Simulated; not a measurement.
# States layer by layer in two layers of 1T-PtSSe

The density of states of two layers of 1T-PtSSe, projected onto the atoms of each layer (LDA, 18 × 18 k-points in the plane). Symbols along the top name the layers, the dashed line is the valence edge. The brightest or darkest 1 % of values share one colour.

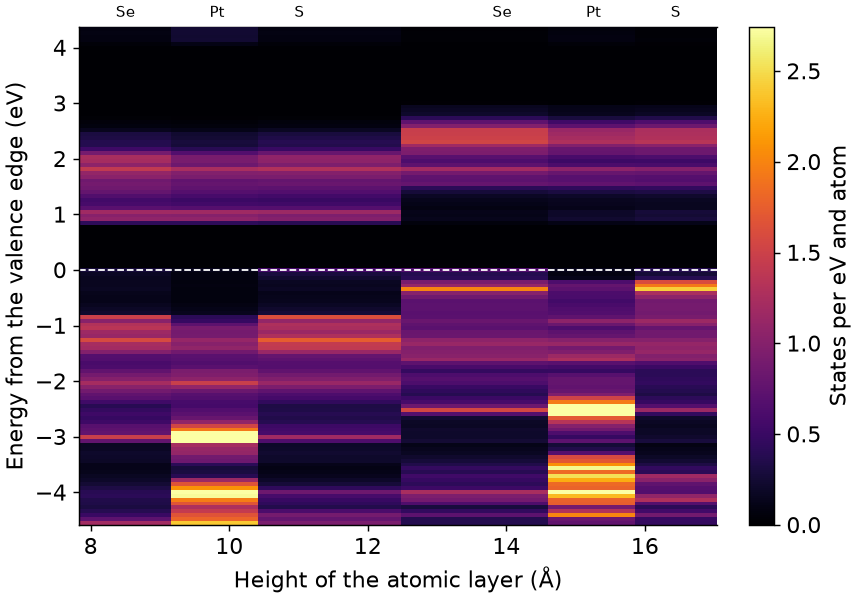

On this mesh of k-points the gap is 0.79 eV, and no layer has states in it. In the top 1 eV of the valence band the S layer at 16.4 Å has the most states per atom (1.06 per eV), in the lowest 1 eV of the conduction band the Se layer at 8.5 Å (0.78). Spin–orbit coupling is left out. Whether such a sheet can be made isn't tested here.

Values given without a source come from calculations.

The run (SCF and DOS, LDA, PtSeS, 6 atoms, k-mesh 18×18×1, cutoff 420 eV) took 17 s on 4 threads of Arm Neoverse V2, shared host.
